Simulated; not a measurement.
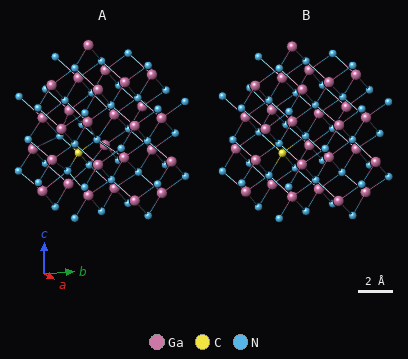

Two geometries of a defect cell of composition Ga31CN32, drawn at one scale. One is the start of a relaxation, the other its converged end. The picture is a ball-and-stick view of the atoms within 5.8 Å of the atom that moves most (axes of the cell of the calculation (origin shifted)), seen slightly off an axis.

Computed with an electronic-structure code, DFT, PBEsol, PAW, plane waves. Set-up: plane-wave cutoff 420 eV; k-point mesh 1 × 1 × 1; mesh shifted by (0.25, 0.25, 0.25); collinear spin; atoms relaxed in a fixed cell; force threshold 0.03 eV/Å; at most 80 steps.

Which one is relaxed?

Structure A is the relaxed one. The largest move is that of an N atom, 0.39 Å along [−1 −1 −1]. By element the largest moves are N 0.39 Å, Ga 0.09 Å, C 0.02 Å. The cell stays as it was. Near-neighbour distances that change, for instance: C–N 1.956 → 1.551 Å, C–N 1.937 → 1.562 Å, C–N 1.910 → 1.563 Å, Ga–N 1.905 → 2.051 Å. Among the angles between lasting bonds that change: Ga–N–Ga 111.5° → 99.7°, Ga–N–Ga 110.4° → 99.8°, N–Ga–N 107.8° → 118.0°. Over 7 geometry steps the energy falls by 2.980 eV per cell of the calculation. The largest force component goes from 1.2 to 0.0067 eV/Å. Cost: 10 s on 1 × NVIDIA GB300 Max-Q with 8 threads of Arm Neoverse-V2, peak memory 2 GiB.
